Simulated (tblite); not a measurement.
# C₃H₃F₅: molecular dynamics (part 1 of 2)

The run: molecular dynamics of C₃H₃F₅. Method and program: GFN2-xTB Langevin dynamics, gas phase (tblite 0.8.0).

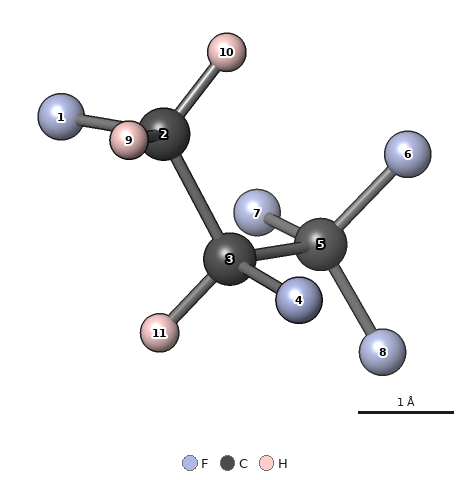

Figure 1. The starting structure (ball-and-stick view, seen at a tilt; atoms are numbered from 1 in the order of the input). Bond lengths as drawn: C–C 1.53 to 1.54 Å, C–F 1.33 to 1.37 Å and C–H 1.09 to 1.10 Å.

Input file
```
{"job": {"dt": 1.5, "steps": 8000, "equilibration": 400, "friction": 0.005, "h_mass": 4.0, "temperature": 150, "xc": "GFN2-xTB", "basis": "xTB", "kind": "md"}, "charge": 0, "multiplicity": 1}
F      1.878799    -0.745763    -0.650632
C      1.260819    -0.085545     0.367599
C      0.002292     0.609390    -0.161776
F     -0.328420     1.638223     0.673863
C     -1.202924    -0.343389    -0.243794
F     -1.469651    -0.916171     0.933491
F     -0.974430    -1.326052    -1.118462
F     -2.307330     0.290267    -0.639381
H      1.953774     0.673979     0.745029
H      1.026205    -0.813283     1.151275
H      0.182564     1.029024    -1.161066
```

The first line tells a small driver script what to run in tblite; the rest is the geometry in Å.

Run on 1 CPU thread, shared host.

Launched with:
```bash
OMP_NUM_THREADS=1 python <driver script> task.json out
```

The program's output
```
t/fs     T/K   E - E0/eV
     0.0    122.6    -0.0000
   525.0    167.7     0.1372
  1050.0    134.3     0.2830
  1575.0    159.7     0.2373
  2100.0    125.5     0.2258
  2625.0    202.8     0.1425
  3150.0    115.1     0.1844
  3675.0    157.8     0.1990
  4200.0    174.0     0.1581
  4725.0    130.1     0.2015
  5250.0    223.8     0.1377
  5775.0    192.6     0.1888
  6300.0    186.0     0.1990
  6825.0    165.0     0.2474
  7350.0    114.6     0.1017
  7875.0    101.0     0.1868
  8400.0    111.3     0.2165
  8925.0    116.1     0.2679
  9450.0     88.4     0.2628
  9975.0    160.9     0.1832
 10500.0    162.6     0.1343
 11025.0    147.1     0.1581
 11550.0    154.7     0.1003
 12075.0    152.5     0.1036
 12600.0    124.0     0.1436
```

Trajectory as extended XYZ (Å, eV, eV/Å), 25 frames, from step=0 to step=8400
```
11
Properties=species:S:1:pos:R:3:forces:R:3 step=0 time_fs=0.0 energy=-860.21306 temperature=122.6
F     1.8788   -0.7458   -0.6506   -0.0010   0.0010   0.0020
C     1.2608   -0.0855    0.3676    0.0020  -0.0010   0.0010
C     0.0023    0.6094   -0.1618   -0.0010   0.0000   0.0000
F    -0.3284    1.6382    0.6739    0.0000   0.0000   0.0000
C    -1.2029   -0.3434   -0.2438    0.0000  -0.0010  -0.0010
F    -1.4697   -0.9162    0.9335    0.0000   0.0010   0.0000
F    -0.9744   -1.3261   -1.1185    0.0000   0.0010   0.0000
F    -2.3073    0.2903   -0.6394    0.0000   0.0000   0.0010
H     1.9538    0.6740    0.7450   -0.0010  -0.0010   0.0000
H     1.0262   -0.8133    1.1513    0.0010   0.0010  -0.0010
H     0.1826    1.0290   -1.1611   -0.0010   0.0000   0.0000
11
Properties=species:S:1:pos:R:3:forces:R:3 step=350 time_fs=525.0 energy=-860.07588 temperature=167.7
F     2.0062   -0.7820    0.7385    0.2070  -0.1690  -0.1290
C     0.9900   -0.1647    1.4036    0.4030  -0.0980  -0.5930
C     0.0945    0.5476    0.3723    0.7600  -0.3260   0.4180
F    -0.5328    1.5385    1.0508   -0.4500   0.3210  -0.2950
C    -0.8944   -0.4312   -0.2512    0.0200  -0.9870  -0.3290
F    -1.6417   -1.0671    0.6343   -0.4510  -0.0020   0.7930
F    -0.2470   -1.4646   -0.8786   -0.1500   1.0660  -0.0590
F    -1.7378    0.1410   -1.0995    0.2100   0.0560  -0.3320
H     1.4834    0.5605    2.0665   -0.4530  -0.1170   0.0590
H     0.4197   -0.9480    1.8901   -0.0220  -0.0470   0.5520
H     0.7238    0.9501   -0.4278   -0.0740   0.3050  -0.0850
11
Properties=species:S:1:pos:R:3:forces:R:3 step=700 time_fs=1050.0 energy=-859.93001 temperature=134.3
F     1.6677   -0.8901    0.4134    0.0110   0.2490  -0.0110
C     0.8894   -0.5370    1.4841   -0.0890  -0.4020  -0.7870
C    -0.2765    0.3936    0.9983    0.3910  -1.3450   0.0370
F    -0.6462    1.1122    2.0573   -0.4760   0.8970   1.1840
C    -1.5537   -0.3829    0.5170    2.7130  -0.2120  -0.1280
F    -1.9762   -1.2991    1.3402   -0.1700  -1.0430   1.1830
F    -1.2177   -1.0291   -0.6076   -0.3160   0.0380  -0.5550
F    -2.5245    0.4280    0.3350   -1.6640   1.4150  -0.8430
H     1.5068   -0.0033    2.1911    0.2860   0.5710   0.1280
H     0.6604   -1.5031    1.9665   -0.7680   0.3580  -0.2040
H     0.0353    1.1212    0.2251    0.0810  -0.5240  -0.0050
11
Properties=species:S:1:pos:R:3:forces:R:3 step=1050 time_fs=1575.0 energy=-859.97579 temperature=159.7
F     1.5219   -1.1761    0.2629   -0.2640  -0.0950   0.2030
C     0.6006   -0.7638    1.1849   -0.4880  -0.6070   0.6860
C    -0.3084    0.2839    0.5456   -0.8450  -0.1280  -0.3250
F    -0.6461    1.2595    1.4663    0.1220  -0.5380  -0.6010
C    -1.6500   -0.3845    0.0241   -0.0280  -0.4390   1.4910
F    -2.2860   -1.0124    1.0927    0.5740   0.6520  -0.8710
F    -1.4656   -1.3559   -0.8693    0.3070   0.3520   0.0720
F    -2.5158    0.4748   -0.4707    0.0450   0.1910  -0.1000
H     1.1803   -0.2676    2.0165   -0.6580  -0.7130  -0.5050
H    -0.0664   -1.6658    1.4955    1.4520   1.1830  -0.1420
H     0.2195    0.7491   -0.3013   -0.2180   0.1420   0.0930
11
Properties=species:S:1:pos:R:3:forces:R:3 step=1400 time_fs=2100.0 energy=-859.98723 temperature=125.5
F     1.3391   -0.5528    0.3742   -0.0780  -0.2140  -0.0440
C     0.4699   -0.4363    1.4071   -0.6050  -0.2090   1.0340
C    -0.6700    0.5498    1.0073    1.4040  -0.3920  -1.5510
F    -1.1419    1.1628    2.0898   -0.2100   0.7050   0.6500
C    -1.8381   -0.1000    0.2520   -0.0710   0.1710   0.2830
F    -2.3973   -1.0711    0.9814   -0.1470  -0.0260  -0.1480
F    -1.4129   -0.6179   -0.8856    0.1910  -0.4720  -0.4300
F    -2.7938    0.7767   -0.0876    0.0790  -0.0670   0.3240
H     1.0459    0.0798    2.2505   -0.7530  -0.9210  -0.7410
H     0.0340   -1.4718    1.6705    0.8750   1.3730  -0.2020
H    -0.1620    1.2349    0.2590   -0.6850   0.0520   0.8250
11
Properties=species:S:1:pos:R:3:forces:R:3 step=1750 time_fs=2625.0 energy=-860.07059 temperature=202.8
F     1.8752   -0.2098   -0.0183    0.2080   0.0470   0.2120
C     1.2560   -0.4786    1.1703   -0.3870   0.7040  -1.0040
C     0.0458    0.4214    1.2842   -1.3300   0.8570  -0.2010
F    -0.4606    0.4233    2.5595    0.3320  -0.0570   0.0000
C    -1.1383   -0.0226    0.3807    0.1860   0.1320  -1.1970
F    -1.5460   -1.2682    0.6148    0.0370   0.1910   0.1340
F    -0.7610    0.0070   -0.9399   -0.2410   0.0260   0.9550
F    -2.2009    0.7957    0.4734    0.5030  -0.3680   0.1360
H     1.9008   -0.3021    1.9859    1.0890   0.5060   0.9100
H     1.0082   -1.5051    1.1720   -0.5550  -1.3580  -0.1150
H     0.2449    1.4922    1.0109    0.1570  -0.6800   0.1700
11
Properties=species:S:1:pos:R:3:forces:R:3 step=2100 time_fs=3150.0 energy=-860.02861 temperature=115.1
F     2.4842    0.0178   -0.3464    0.0120   0.0840  -0.4950
C     1.5591   -0.3869    0.5698    1.1050  -0.1100   0.0750
C     0.4908    0.6389    0.7053   -1.4390   1.3820  -0.3720
F    -0.0220    0.6161    1.9766    0.1120  -0.0770   0.1340
C    -0.7760    0.4853   -0.2022    0.5570  -1.1740  -0.6680
F    -1.3294   -0.7604   -0.0216    0.4810   0.9870  -0.2610
F    -0.5261    0.6319   -1.5271    0.3040  -0.4490   0.6050
F    -1.6924    1.3748    0.0452   -0.6310   0.5470   0.6290
H     2.1127   -0.3420    1.5109   -0.0530  -0.5020   0.3400
H     1.2472   -1.3885    0.2873   -0.2190  -0.1310   0.0950
H     0.9121    1.6688    0.5619   -0.2280  -0.5580  -0.0800
11
Properties=species:S:1:pos:R:3:forces:R:3 step=2450 time_fs=3675.0 energy=-860.01409 temperature=157.8
F     2.0401   -0.1659   -0.8744    0.6310  -0.1080   0.3810
C     1.4529   -0.3124    0.3461   -0.3920   1.2280  -0.1460
C     0.4641    0.8585    0.4910    0.0660  -0.1380   0.9270
F     0.0296    0.9002    1.8033   -0.0860  -0.1650  -0.3830
C    -0.7309    0.6802   -0.4412    0.2980  -0.0750  -0.3410
F    -1.3003   -0.5406   -0.2389    0.0560   1.1830  -0.5110
F    -0.2981    0.7788   -1.7327   -0.6850  -0.3290   0.8990
F    -1.6069    1.6697   -0.2482   -0.2050  -0.6160  -0.1950
H     2.1111   -0.2697    1.2146    0.6000  -0.0140  -0.3760
H     0.9255   -1.2345    0.3295   -0.5090  -1.0140   0.0620
H     0.9144    1.8387    0.3258    0.2260   0.0460  -0.3180
11
Properties=species:S:1:pos:R:3:forces:R:3 step=2800 time_fs=4200.0 energy=-860.05498 temperature=174.0
F     1.8786    1.1751   -0.1411   -0.3220  -0.3560   0.2860
C     0.8300    0.2971    0.0902    0.0550   0.8120  -1.1220
C    -0.3562    1.1166    0.5792   -0.5390   0.5460   0.7430
F    -1.1055    0.4559    1.5360    0.5890  -0.0720  -0.0030
C    -1.4123    1.4931   -0.4514    0.2290   0.4560  -0.9450
F    -2.1899    0.4564   -0.7237   -0.1520  -0.0670  -0.2430
F    -0.8495    1.9051   -1.6247   -0.3770  -0.2300   0.6220
F    -2.1925    2.4939   -0.0231    0.1870  -0.2260  -0.1260
H     1.1279   -0.3690    0.8924    0.1090  -0.4060  -0.1750
H     0.6265   -0.1303   -0.9240    0.1250  -0.2550   0.9190
H    -0.0093    2.0620    1.0355    0.0970  -0.2010   0.0440
11
Properties=species:S:1:pos:R:3:forces:R:3 step=3150 time_fs=4725.0 energy=-860.01154 temperature=130.1
F     0.9015    1.5809   -0.9504    1.2130   0.6740  -0.1540
C     0.3329    0.5299   -0.3571    0.1180  -1.1550   0.7920
C    -1.0047    1.0521    0.1408   -1.3040  -1.5590  -0.0820
F    -1.5608    0.1269    1.0078    0.0970   0.1440  -0.1880
C    -2.0010    1.2007   -1.0436   -0.2210   1.1340   0.0470
F    -2.1776    0.0765   -1.7047   -0.0820  -0.4750  -0.0280
F    -1.5341    2.0962   -1.9348   -0.0330  -0.1030   0.2060
F    -3.2266    1.6650   -0.6854    0.7340  -0.3820   0.0730
H     0.9087    0.1135    0.5437   -0.3310   0.8360  -1.0930
H     0.2857   -0.2663   -1.1260   -0.3390   0.1470   0.3530
H    -0.9168    1.9563    0.7127    0.1470   0.7380   0.0730
11
Properties=species:S:1:pos:R:3:forces:R:3 step=3500 time_fs=5250.0 energy=-860.07532 temperature=223.8
F     1.2456    1.5415   -2.1292    0.7410   0.7420  -0.3350
C     0.8227    0.5935   -1.2901   -1.2680  -0.9260  -0.2070
C    -0.3978    1.1393   -0.5238    0.4000  -0.6900   0.7060
F    -0.8258    0.1710    0.3807    0.1160   0.5170  -0.6550
C    -1.5558    1.5371   -1.4523   -1.0610  -0.1440   0.9600
F    -2.0767    0.5168   -2.1587    0.4090   0.3510   0.3080
F    -1.2101    2.4880   -2.2862    0.1230   0.2930  -0.3840
F    -2.5870    2.0414   -0.6971    0.6040  -0.3550  -0.5010
H     1.5918    0.2836   -0.5871    0.2400   0.1040  -0.0020
H     0.5048   -0.2485   -1.9319    0.1170  -0.0730   0.2810
H    -0.0464    1.9837    0.0887   -0.4200   0.1820  -0.1730
11
Properties=species:S:1:pos:R:3:forces:R:3 step=3850 time_fs=5775.0 energy=-860.02423 temperature=192.6
F     1.8745    2.3929   -2.5403   -0.1660   0.2550  -0.3460
C     1.6649    1.2654   -1.8199    1.1610  -0.2530  -0.1640
C     0.3960    1.3566   -1.0243   -0.8270   0.9770  -0.5400
F     0.4508    0.4860   -0.0206   -0.0780  -0.9010   0.9310
C    -0.8999    1.0977   -1.8526   -1.0640  -0.3560   1.4280
F    -1.0547   -0.1212   -2.3964    0.3790   0.5060   0.3680
F    -1.1084    1.9840   -2.7911    0.2110   0.4000  -0.5350
F    -1.9524    1.2686   -0.9571    0.7290  -0.3680  -0.7660
H     2.5795    1.1658   -1.1871   -0.6960  -0.1060  -0.0070
H     1.5971    0.4077   -2.4919    0.1750  -0.0540  -0.2760
H     0.2357    2.3649   -0.5912    0.1750  -0.1000  -0.0930
11
Properties=species:S:1:pos:R:3:forces:R:3 step=4200 time_fs=6300.0 energy=-860.01409 temperature=186.0
F     1.5913    2.4237   -1.2353    0.3550  -0.3050   0.1960
C     1.2912    1.2283   -0.6200    0.4080   1.2510   0.0200
C    -0.1888    1.0661   -0.7049   -0.3400  -0.7270  -1.3830
F    -0.5511    0.1783    0.2251   -0.7300  -0.4210   0.9810
C    -0.6123    0.4899   -2.0754    0.3340  -0.4150  -1.2350
F     0.1586   -0.5204   -2.5966   -0.0440   0.8350   0.7590
F    -0.5886    1.4678   -2.9940    0.0870  -0.0340   0.0740
F    -1.8290   -0.0180   -2.0972   -0.5590   0.0570   0.3790
H     1.5492    1.2976    0.4377    0.3040   0.0890   0.0670
H     1.8103    0.4319   -1.1143    0.5340  -0.4230  -0.2920
H    -0.6862    2.0322   -0.6322   -0.3480   0.0930   0.4350
11
Properties=species:S:1:pos:R:3:forces:R:3 step=4550 time_fs=6825.0 energy=-859.96561 temperature=165.0
F    -0.3857    3.5581   -1.3145   -0.7600   1.0090  -0.2540
C     0.1129    2.3274   -1.1390    1.1430   0.1180   0.3860
C    -0.9482    1.2728   -1.4127   -0.4510   0.0940   1.1430
F    -0.7603    0.2582   -0.5153    0.0370  -0.3440   0.2630
C    -0.9798    0.5875   -2.7821   -0.0990   0.4520   0.7440
F    -0.0510   -0.3595   -2.7610   -0.0520  -0.2780  -0.7020
F    -0.7105    1.4580   -3.7586   -0.2290  -0.4570  -0.1710
F    -2.2008    0.0368   -2.9561    0.7430   0.1550  -0.4360
H     0.4714    2.3472   -0.0571   -0.3310  -0.6380  -1.1580
H     0.9430    2.2737   -1.8621    0.1090  -0.3240   0.3480
H    -1.9411    1.6742   -1.1737   -0.1100   0.2130  -0.1610
```

Run time: the tblite run behind this (11 atoms in its input) took 37 s on one thread of Intel Xeon at 2.8 GHz, with a peak memory of 0.45 GiB. The machine was shared with other jobs.
